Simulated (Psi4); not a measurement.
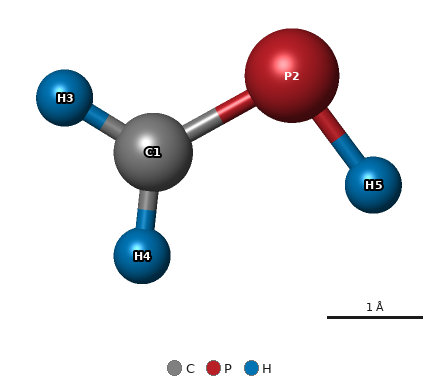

Fig. 1: The structure (ball-and-stick view, seen on its broad side; atoms are numbered from 1 in the order of the input). Bond lengths as drawn: C–H 1.09 to 1.10 Å, C–P 1.67 Å and H–P 1.44 Å.

Run report: CH$_{3}$P, excited-state calculation

CH$_{3}$P (phosphethene), SMILES C=P, computed with TDA (wB97X-D)/cc-pVDZ, RKS (Psi4 1.11).

The geometry was optimised with wB97X-D/cc-pVDZ.

Input (calc.py):
```python
import psi4

psi4.set_memory('1600 MB')
psi4.set_num_threads(1)
psi4.set_output_file('ch3p.out', False)

with open('ch3p.xyz') as f:
    atoms = ''.join(f.readlines()[2:])
geom = psi4.geometry('0 1\n' + atoms + '')

psi4.set_options(dict(basis='cc-pVDZ', save_jk=True))

from psi4.driver.procrouting.response.scf_response import tdscf_excitations
e, wfn = psi4.energy('wb97x-d', return_wfn=True)
states = tdscf_excitations(wfn, states=4, tda=True)
for k, s in enumerate(states, 1):
    print(f"root {k}: {s['EXCITATION ENERGY'] * 27.211386:.4f} eV  f = {s['OSCILLATOR STRENGTH (LEN)']:.4f}  {s['SYMMETRY']}")
print('E =', round(e, 9))
for k, v in sorted(psi4.core.scalar_variables().items()):
    print(f'{k:45s} {v:18.10f}')
```

File ch3p.xyz:
```
5
CH3P
C     -0.219315    -0.492970     0.084328
P      0.747389     0.776786     0.575146
H     -0.325685    -1.369937     0.732722
H     -0.775924    -0.533400    -0.856843
H      0.551350     1.619205    -0.572638
```

Machine: 1 thread of Intel Xeon @ 2.50GHz (Skylake/Cascade Lake), 128 GiB of memory available, shared host.

Command:
```bash
python calc.py
```

Log:
```
Psi4 1.11 release

   => Loading Basis Set <=

    Name: CC-PVDZ
    Role: ORBITAL
    Keyword: BASIS

   => WB97X-D: Empirical Dispersion <=

    Chai and Head-Gordon Dispersion Correction

        s6 =       1.000000

         ---------------------------------------------------------
                                   SCF
                              RKS Reference
                        1 Threads,   1525 MiB Core
         ---------------------------------------------------------

  ==> Geometry <==

    Molecular point group: c1
    Full point group: C1

    Geometry (in Angstrom), charge = 0, multiplicity = 1:

       Center              X                  Y                   Z               Mass
    ------------   -----------------  -----------------  -----------------  -----------------
         C           -0.653321594147    -0.881210478634    -0.309699148179    12.000000000000
         P            0.313382405853     0.388545521366     0.181118851821    30.973761998420
         H           -0.759691594147    -1.758177478634     0.338694851821     1.007825032230
         H           -1.209930594147    -0.921640478634    -1.250870148179     1.007825032230
         H            0.117343405853     1.230964521366    -0.966665148179     1.007825032230

  Running in c1 symmetry.

  Rotational constants: A =      4.56967  B =      0.54662  C =      0.48822 [cm^-1]
  Rotational constants: A = 136995.31156  B =  16387.11111  C =  14636.34070 [MHz]
  Nuclear repulsion =   48.370178255831092

  Charge       = 0
  Multiplicity = 1
  Electrons    = 24
  Nalpha       = 12
  Nbeta        = 12

  ==> Algorithm <==

  SCF Algorithm Type is DF.
  DIIS enabled.
  MOM disabled.
  Fractional occupation disabled.
  Guess Type is SAD.
  Energy threshold   = 1.00e-06
  Density threshold  = 1.00e-06
  Integral threshold = 1.00e-12

  ==> Primary Basis <==

  Basis Set: CC-PVDZ
    Blend: CC-PVDZ
    Number of shells: 23
    Number of basis functions: 47
    Number of Cartesian functions: 49
    Spherical Harmonics?: true
    Max angular momentum: 2

  ==> DFT Potential <==

   => LibXC <=

    Version 7.1.2

   => Composite Functional: WB97X-D <=

    wB97X-D Hyb-GGA Exchange-Correlation Functional

    Deriv               =              1
    GGA                 =           TRUE
    Meta                =          FALSE

    Exchange Hybrid     =           TRUE
    MP2 Hybrid          =          FALSE

   => Exchange-Correlation Functionals <=

    1.0000   wB97X-D range-separated functional

   => Exact (HF) Exchange <=

    0.7780            HF,LR [omega = 0.2000]
    0.2220               HF

   => LibXC Density Thresholds  <==

    XC_HYB_GGA_XC_WB97X_D:  1.00E-14

   => Molecular Quadrature <=

    Radial Scheme          =       TREUTLER
    Pruning Scheme         =           NONE
    Nuclear Scheme         =       TREUTLER

    Blocking Scheme        =         OCTREE
    BS radius alpha        =              1
    Pruning alpha          =              1
    Radial Points          =             75
    Spherical Points       =            302
    Total Points           =         108081
    Total Blocks           =            863
    Max Points             =            256
    Max Functions          =             47
    Weights Tolerance      =       1.00E-15

   => Loading Basis Set <=

    Name: (CC-PVDZ AUX)
    Role: JKFIT
    Keyword: DF_BASIS_SCF

  ==> Integral Setup <==

  DFHelper Memory: AOs need 0.013 GiB; user supplied 0.973 GiB.
  SCF_SUBTYPE=INCORE selected. In-core MEM_DF algorithm will be used.
  Using in-core AOs.

  ==> MemDFJK: Density-Fitted J/K Matrices <==

    J tasked:                   Yes
    K tasked:                   Yes
    wK tasked:                  Yes
    Omega:                2.000E-01
    Memory [MiB]:               996
    Algorithm:                 Core
    Schwarz Cutoff:           1E-12
    Mask sparsity (%):       0.0000
    Fitting Condition:        1E-10

   => Auxiliary Basis Set <=

  Basis Set: (CC-PVDZ AUX)
    Blend: CC-PVDZ-JKFIT
    Number of shells: 87
    Number of basis functions: 251
    Number of Cartesian functions: 286
    Spherical Harmonics?: true
    Max angular momentum: 3

  Cached 100.0% of DFT collocation blocks in 0.145 [GiB].

  Minimum eigenvalue in the overlap matrix is 9.5701443888E-03.
  Reciprocal condition number of the overlap matrix is 2.2240088600E-03.
    Using symmetric orthogonalization.

  ==> Pre-Iterations <==

  SCF Guess: Superposition of Atomic Densities via on-the-fly atomic UHF (no occupation information).

   -------------------------
    Irrep   Nso     Nmo
   -------------------------
     A         47      47
   -------------------------
    Total      47      47
   -------------------------

  ==> Iterations <==

                           Total Energy        Delta E     RMS |[F,P]|

   @DF-RKS iter SAD:  -380.66988507196254   -3.80670e+02   0.00000e+00
   @DF-RKS iter   1:  -381.10332830748899   -4.33443e-01   8.67365e-03 ADIIS/DIIS
   @DF-RKS iter   2:  -381.09256215197667    1.07662e-02   9.03478e-03 ADIIS/DIIS
   @DF-RKS iter   3:  -381.19884257437371   -1.06280e-01   8.34587e-04 ADIIS/DIIS
   @DF-RKS iter   4:  -381.19998393288557   -1.14136e-03   2.92113e-04 ADIIS/DIIS
   @DF-RKS iter   5:  -381.20011992965948   -1.35997e-04   6.25187e-05 DIIS
   @DF-RKS iter   6:  -381.20012873575189   -8.80609e-06   1.89314e-05 DIIS
   @DF-RKS iter   7:  -381.20012977039562   -1.03464e-06   3.27508e-06 DIIS
   @DF-RKS iter   8:  -381.20012980440271   -3.40071e-08   7.13167e-07 DIIS
  Energy and wave function converged.

  ==> Post-Iterations <==

   Electrons on quadrature grid:
      Ntotal   =   24.0000058376 ; deviation = 5.838e-06

    Orbital Energies [Eh]
    ---------------------

    Doubly Occupied:

       1A    -77.241599     2A    -10.325746     3A     -6.674154
       4A     -4.821390     5A     -4.821099     6A     -4.816975
       7A     -0.826851     8A     -0.651123     9A     -0.532327
      10A     -0.457856    11A     -0.359469    12A     -0.350232

    Virtual:

      13A      0.006845    14A      0.106868    15A      0.166700
      16A      0.210638    17A      0.215674    18A      0.402247
      19A      0.457264    20A      0.487196    21A      0.498676
      22A      0.513638    23A      0.534623    24A      0.553123
      25A      0.612950    26A      0.629866    27A      0.640768
      28A      0.718051    29A      0.728588    30A      0.871149
      31A      0.935961    32A      0.987823    33A      1.052490
      34A      1.108696    35A      1.379779    36A      1.486811
      37A      1.519700    38A      1.551637    39A      1.593546
      40A      1.766300    41A      1.811444    42A      1.885611
      43A      1.907581    44A      2.088963    45A      2.224203
      46A      2.508229    47A      2.554826

    Final Occupation by Irrep:
              A
    DOCC [    12 ]
    NA   [    12 ]
    NB   [    12 ]

  @DF-RKS Final Energy:  -381.20012980440271

   => Energetics <=

    Nuclear Repulsion Energy =             48.3701782558310924
    One-Electron Energy =                -620.8061099764029223
    Two-Electron Energy =                 212.5193551168286206
    DFT Exchange-Correlation Energy =     -21.2830061253047944
    Empirical Dispersion Energy =          -0.0005470753547345
    VV10 Nonlocal Energy =                  0.0000000000000000
    Total Energy =                       -381.2001298044027635

Computation Completed

Properties will be evaluated at   0.000000,   0.000000,   0.000000 [a0]

Properties computed using the SCF density matrix

 Multipole Moments:

 ------------------------------------------------------------------------------------
     Multipole            Electronic (a.u.)      Nuclear  (a.u.)        Total (a.u.)
 ------------------------------------------------------------------------------------

 L = 1.  Multiply by 2.5417464519 to convert [e a0] to [Debye]
 Dipole X            :          1.7832227           -2.0247891           -0.2415664
 Dipole Y            :          1.5591929           -1.7157456           -0.1565527
 Dipole Z            :          1.6519656           -1.9279979           -0.2760323
 Magnitude           :                                                    0.3988194

 ------------------------------------------------------------------------------------

	total time  =          4 seconds =       0.07 minutes

******************************************************************************************
**********                               WARNING                                **********
**********       The names of excited state variables changed between 1.5       **********
**********     and 1.6. For a quick solution, remove the symmetry specifier     **********
**********   from the variable name. For full details, see 'Notes on Psivars'   **********
**********                        in the documentation.                         **********
******************************************************************************************

         ---------------------------------------------------------
                         TDSCF excitation energies
         ---------------------------------------------------------

  ==> Options <==

     Residual threshold  : 1.0000e-04
     Initial guess       : denominators
     Reference           : RHF
     Solver type         : TDA (Davidson)

  ==> Requested Excitations <==

      4 singlet states with A symmetry

  ==> Seeking the lowest 4 singlet states with A symmetry

                         Generalized Davidson Solver

  ==> Options <==

    Max number of iterations        = 60
    Eigenvector tolerance           = 1.0000e-04
    Max number of expansion vectors = 800

  => Iterations <=
                           Max[D[value]]     Max[|R|]   # vectors
  DavidsonSolver iter   1:   2.76371e-01  1.61109e-01     16
  DavidsonSolver iter   2:   1.66800e-02  3.18903e-02     20
  DavidsonSolver iter   3:   1.34045e-03  6.35493e-03     24
  DavidsonSolver iter   4:   4.60773e-05  1.26450e-03     28
  DavidsonSolver iter   5:   1.73631e-06  2.74103e-04     31
  DavidsonSolver iter   6:   5.99879e-08  4.91377e-05     32      Converged

******************************************************************************************
**********                               WARNING                                **********
**********  Length-gauge rotatory strengths are **NOT** gauge-origin invariant  **********
******************************************************************************************

                                    Excitation Energy         Total Energy        Oscillator Strength             Rotatory Strength
     #   Sym: GS->ES (Trans)        au              eV              au          au (length)    au (velocity)    au (length)    au (velocity)
    ---- -------------------- --------------- --------------- --------------- --------------- --------------- --------------- ---------------
     1        A->A (1 A)       0.18077         4.91898        -381.01936       0.0213          0.0000         -0.0001          0.0000
     2        A->A (1 A)       0.24107         6.55991        -380.95906       0.3075          0.0028          0.0002          0.0000
     3        A->A (1 A)       0.25628         6.97368        -380.94385       0.0070          0.0022         -0.0002         -0.0000
     4        A->A (1 A)       0.26696         7.26441        -380.93317       0.0016          0.0122         -0.0000         -0.0000

Contributing excitations
Only contributions with abs(coeff) > 1.00e-01 will be printed:

Excited State    1 (1 A):   0.18077 au   252.05 nm f = 0.0213
  Sums of squares: Xssq =  1.000000e+00
     11a  ->  13a    -0.993076 (98.620%)

Excited State    2 (1 A):   0.24107 au   189.00 nm f = 0.3075
  Sums of squares: Xssq =  1.000000e+00
     10a  ->  14a    -0.108251 ( 1.172%)
     10a  ->  16a    -0.111549 ( 1.244%)
     11a  ->  14a    -0.210694 ( 4.439%)
     11a  ->  16a    -0.111401 ( 1.241%)
     12a  ->  13a    -0.923897 (85.359%)

Excited State    3 (1 A):   0.25628 au   177.79 nm f = 0.0070
  Sums of squares: Xssq =  1.000000e+00
     10a  ->  13a    -0.923416 (85.270%)
     12a  ->  14a    -0.367930 (13.537%)

Excited State    4 (1 A):   0.26696 au   170.67 nm f = 0.0016
  Sums of squares: Xssq =  1.000000e+00
     10a  ->  13a     0.364051 (13.253%)
     12a  ->  14a    -0.925853 (85.720%)

******************************************************************************************
**********                               WARNING                                **********
**********       The names of excited state variables changed between 1.5       **********
**********     and 1.6. For a quick solution, remove the symmetry specifier     **********
**********   from the variable name. For full details, see 'Notes on Psivars'   **********
**********                        in the documentation.                         **********
******************************************************************************************
```

Standard output:
```
root 1: 4.9190 eV  f = 0.0213  A
root 2: 6.5599 eV  f = 0.3075  A
root 3: 6.9737 eV  f = 0.0070  A
root 4: 7.2644 eV  f = 0.0016  A
E = -381.200129804
CURRENT ENERGY                                   -381.2001298044
CURRENT REFERENCE ENERGY                         -381.2001298044
DD SOLVATION ENERGY                                 0.0000000000
DFT FUNCTIONAL TOTAL ENERGY                      -381.1995827290
DFT TOTAL ENERGY                                 -381.2001298044
DFT VV10 ENERGY                                     0.0000000000
DFT XC ENERGY                                     -21.2830061253
DISPERSION CORRECTION ENERGY                       -0.0005470754
GRID ELECTRONS ALPHA                               12.0000029188
GRID ELECTRONS BETA                                12.0000029188
GRID ELECTRONS TOTAL                               24.0000058376
NUCLEAR REPULSION ENERGY                           48.3701782558
ONE-ELECTRON ENERGY                              -620.8061099764
PCM POLARIZATION ENERGY                             0.0000000000
PE ENERGY                                           0.0000000000
SCF ITERATION ENERGY                             -381.2001298044
SCF ITERATIONS                                      8.0000000000
SCF TOTAL ENERGY                                 -381.2001298044
TWO-ELECTRON ENERGY                               212.5193551168
WB97X-D DISPERSION CORRECTION ENERGY               -0.0005470754
XC GRID RADIAL POINTS                              75.0000000000
XC GRID SPHERICAL POINTS                          302.0000000000
XC GRID TOTAL POINTS                           108081.0000000000
```

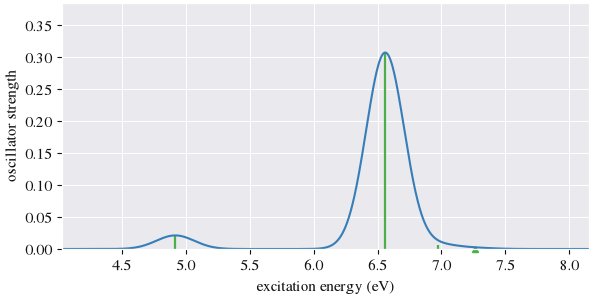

Fig. 2: Computed excitations as sticks (degenerate states added up, dark ones marked on the axis), with a Gaussian envelope of 0.35 eV full width at half maximum, scaled to the tallest. Of the 4 states the lowest lies at 4.92 eV (f = 0.021); the strongest line is at 6.56 eV, or 189 nm (f = 0.308).

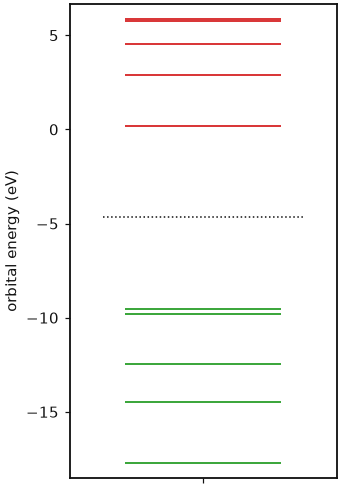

Fig. 3: Orbital energies near the frontier; the dotted line parts filled from empty levels, and levels within 0.02 eV of each other stand side by side. Highest filled −9.53 eV, lowest empty 0.19 eV, 9.72 eV apart.

Summary:

```tsv
quantity	value
outcome	converged
total energy	−381.200130 hartree
dispersion energy	−0.000547 hartree
basis functions	47
HOMO	−9.53 eV
LUMO	0.19 eV
dipole moment	1.01 D
lowest excitation	4.92 eV
wall time	11 s
peak memory	0.41 GiB
```
